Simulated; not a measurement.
# λ, α²F and ρ(T) of IrAu in the L10 ordering, part 2 of 5

Each step names its level of theory.

So far. Step 3 (Relaxing cell and atoms): The largest force is now zero by symmetry and the largest stress component 0.019 GPa. Step 4 (Tight relaxation): The largest force is now zero by symmetry and the largest stress component 0.0025 GPa, small enough for phonons.

The structure was built from a prototype and need not be the compound's stable phase.

### 5. Phonons: q 2×2×1, k 6×6×4

Level of this step: DFT PBE, scalar-relativistic, plane waves, PAW.

Before any scattering is computed, the phonons show whether the structure is a minimum.

The input, input.yaml:

```yaml
crystal:
  lattice:
    - [2.8513991419, 0.0, 0.0]
    - [0.0, 2.8513991419, 0.0]
    - [0.0, 0.0, 3.9505836718]
  atoms:
    - { symbol: Au, position: [0.0, 0.0, 0.0] }
    - { symbol: Ir, position: [0.5, 0.5, 0.5] }
kpoints:
  mp_grid: { grid: [6, 6, 4] }
hamiltonian:
  xc: pbe
scf:
  occupations: { method: methfessel_paxton, width: 0.2 }
output:
  eigenvalues: true
phonons:
  method: dfpt
  qmesh: [2, 2, 1]
  temperatures: { t_max: 1000, t_step: 50 }
  qpath:
    path:
      - [[0.0, 0.0, 0.0], [0.0, 0.5, 0.0], [0.5, 0.5, 0.0], [0.0, 0.0, 0.0], [0.0, 0.0, 0.5], [0.0, 0.5, 0.5], [0.5, 0.5, 0.5], [0.0, 0.0, 0.5]]
      - [[0.0, 0.5, 0.0], [0.0, 0.5, 0.5]]
      - [[0.5, 0.5, 0.0], [0.5, 0.5, 0.5]]
    npoints: 10
```

Command:

```console
$ dft run input.yaml --threads 4 --pin off --max-ram 8192MiB --backend cpu --events-out ev --progress --plain --runs-dir out
```

Numbers of over 12 decimals in the logs are rounded to 6 here.

The program printed:

```text
[...]
Crystal: 2 atoms, lattice volume = 32.120 Å³
Basis set: ecut = 420 eV, 633 PW (Γ), exchange–correlation on 40×40×54 points (8 copies of the dense FFT grid, shifted against one another)
Bands: 22, of which v1, the nominal top of the filled ones, is band 18 counted from 1 (17 counted from 0)
Symmetry: 16 space group operations
k-points: 30 of 144
[...]
SCF iter   1: F=—  HF=-25083.609969 eV  |F-HF|=—  |Δ(HF+E_count)|=         —  Δρ=7.03e-3  dr2=8.44e-3  ethr=1.77e-3  ⟨swp⟩=4.1  Hψ=2411  notcnv=0
[...]
SCF iter   9: F=-25083.609719 eV  HF=-25083.609719 eV  |F-HF|=3.64e-12  |Δ(HF+E_count)|=  1.46e-11  S|Δr|=    0.00e0  Δρ=1.61e-7  dr2=7.42e-12  ethr=1.00e-12  ⟨swp⟩=5.3  Hψ=2752  notcnv=0
SCF 1 converged in 9 iterations: F = -25083.609719 eV  dr2 = 7.42e-12
[...]
phonons: the bands overlap, so this run is a metal and interpolates without the dipole-dipole term. If the crystal is really an insulator or semiconductor, its LO-TO splitting is missing
NSCF: frozen V_eff on 30 k-points
WARN: eigensolver did not converge (k=2): 1 band(s) unlocked after 20 sweeps at ethr=1.12e-12 eV (storage-precision floor; scheduled 1.00e-12 eV) (lowest unlocked band 21, counted from 0; max residual 8.09e-7 eV among the unlocked bands, 1.94e-6 eV over every band; other slots of this pass that fall short are told together in one closing line; warning suppressed until the next SCF loop or pass starts)
WARN: eigensolver did not converge in 2 slots of this pass, the one above among them; of largest residual over every band (k=4): 1 band(s) unlocked (lowest unlocked band 21, counted from 0; max residual 7.96e-5 eV among the unlocked bands, 7.96e-5 eV over every band); of lowest unlocked band (k=2): band 21
[...]
DFPT response loops at q = (0, 0, 0) (fractional): preconditioner auto → Kerker (q_TF=auto, 2.781 Å⁻¹) (partly filled bands, converged f_vac=0.000); β = 1.00, the filter's whole step (`scf.mixing.beta` (0.50) is not read by the response loops under this deck's `scf.mixing.preconditioner`; to damp them name `kerker` or `kerker_dos`, under which they read `scf.mixing.beta`, and type it under 1.00, their step now; both keys bind the ground state too); Broyden in place of MSR1
[...]
SCF converged after 9 iterations
Stability not checked: this state was not tested for a lower state beside it, because cold or Methfessel-Paxton smearing, or corrected tetrahedra, fill the levels in a way that the test cannot read (fill_not_monotonic; see scf.lower_state_search)
Free energy (F): -25083.609719 eV
[...]
Internal energy: -25083.606720 eV  (E = F + TS)
E sigma→0 (E₀):  -25083.608969 eV
Entropy (-TS):   -0.002999 eV (-1.499 meV/atom)
Fermi energy:    21.816623 eV
[...]
--- Band table (eV; the first three rows and the last of 30) ---
  k-point 0: bands = [... 14 lower, 18.8792, 20.1613, 22.3135, 22.3135, 22.3641, 23.6598, 30.1345, 32.4344]
  k-point 1: bands = [... 14 lower, 18.9513, 19.3919, 21.1084, 21.5400, 21.5400, 22.2435, 34.2036, 34.2036]
  k-point 2: bands = [... 14 lower, 18.1279, 19.0283, 19.9001, 20.7436, 20.7436, 22.1183, 37.8883, 37.8883]
  k-point 29: bands = [... 14 lower, 18.3626, 20.1115, 20.9587, 23.5193, 26.8108, 29.2177, 29.4946, 29.4946]
--- Phonons (Γ-DFPT): 4 representative perturbations + reference (Σ response iterations 12) ---
  ASR residual: 6.871e-5 → 0.000e0 eV/Å²; symmetrization residual: 3.045e-6 eV/Å²
  ASR residual per site (eV/Å²): 4.68e-5 6.87e-5
  Γ frequencies (cm⁻¹): 0.00 0.00 0.00 125.88 125.88 179.13
--- Phonons (arbitrary-q DFPT): 3 irreducible q on the 2×2×1 mesh ---
  q = [0.0000, 0.0000, 0.0000] (star 1, of the zone-centre solve; hermiticity 5.31e-7, symmetrization 9.81e-13): -0.00 0.00 0.00 125.88 125.88 179.13
  q = [0.0000, -0.5000, 0.0000] (star 2, 6 solved perturbations on 48 of 144 k-point pairs; hermiticity 3.97e-8, symmetrization 2.54e-8): 81.12 92.36 97.23 117.99 123.50 165.45
  q = [-0.5000, -0.5000, 0.0000] (star 1, 4 solved perturbations in 156 linear systems a pass and spin channel, the states on 48 of 144 k-point pairs; hermiticity 3.18e-6, symmetrization 1.32e-10): 107.21 107.21 111.28 145.51 177.39 177.39
  sum rule: each row above includes the acoustic sum rule's correction from the zone centre's row sums; it moved no ω² by more than (0.31 cm⁻¹)²
  mesh force constants: q→R imaginary residual 7.76e-41; ASR residual 6.871e-5 → 0.000e0 eV/Å²; symmetrization residual 3.553e-15 eV/Å²
  interpolated dispersion: 93 rows × 6 modes
  density of states and harmonic sums: on the 22×22×16 q-mesh, interpolated from the force constants of a 2×2×1 supercell (no non-analytic term)
  largest difference from the sums on the solved wave vectors: F 1.53e-1 eV, S 2.17e-4 and C_V 6.46e-5 eV/K
  zero-point energy: 0.043243 eV/cell   skipped modes (ω ≤ 0): 3   left out of the sums: 6.46e-5 of the cell's modes: C_V's classical limit lies that fraction below 3 k_B per atom; for a crystal, a wire or a layer, F and S can be off by more, and a phonons.interpolated_qmesh denser along its periods is the remedy for the sampling
```

It took 7.8 s on 4 threads of Intel Xeon Platinum 8559C (Emerald Rapids), shared host; peak memory 0.54 GiB.

This step gave:

```yaml
zero_point_energy: 0.04324 eV/cell
share_of_imaginary_modes_in_the_plain_interpolation_between_solved_wavevectors: 0
highest_frequency_solved_or_plainly_interpolated: 179.1 cm⁻¹
debye_temperature_second_moment: 223 K
```

Solved on the 2×2×1 mesh alone; all other wavevectors are interpolated, and an axis with one point has no dispersion of its own. Phonon branches along the path, in cm⁻¹:

```csv
point,branch 1,branch 2,branch 3,branch 4,branch 5,branch 6
Γ,0,0,0,126,126,179
X,81,92,97,118,124,166
M,107,107,111,146,177,177
Γ,0,0,0,126,126,179
Z,88,88,90,90,126,127
R,81,92,97,118,124,166
A,111,133,133,146,159,159
Z,88,88,90,90,126,127
jump to X,81,92,97,118,124,166
R,81,92,97,118,124,166
jump to M,107,107,111,146,177,177
A,111,133,133,146,159,159
```

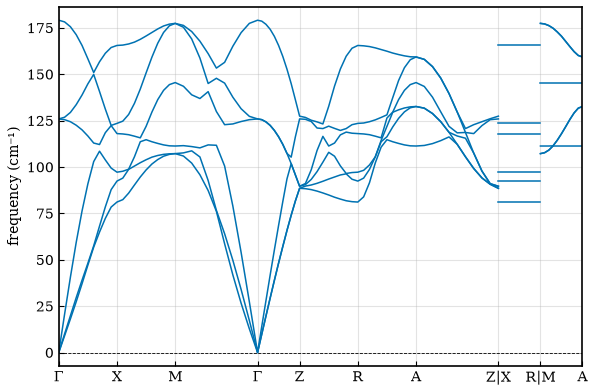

Phonon branches along the path.

Lowest modes at the softest wavevector of the mesh. The modes at q = (0.000, 0.500, 0.000) (shares of kinetic energy by element, %):

```csv
mode,frequency (cm⁻¹),Au %,Ir %
1,81.1,100,0
2,92.4,0,100
3,97.2,0,100
4,118.0,100,0
5,123.5,0,100
6,165.5,100,0
```

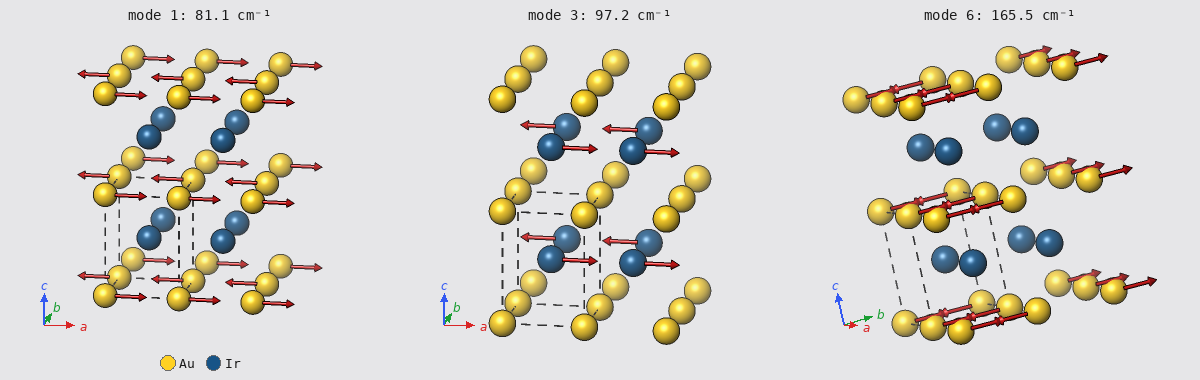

Displacement patterns of modes 1, 3 and 6 at q = (0.000, 0.500, 0.000); arrows are exaggerated. 2×2×2 cells are drawn. Some periodic images of atoms are drawn too.

Among the solved wavevectors the lowest mode, translations apart, is 81.1 cm⁻¹, so these are real on this k mesh.

[end of part 2 of 5]

[Logs are printed without paths, hosts, clocks, repeated set-up lines and the standing remarks that a program may print on its own settings, such as how far it seeks lower states.]

[Hosts, paths, dates, database ids (printed as entryN), source tags and the programs' standing remarks are cut or masked in the printed files.]
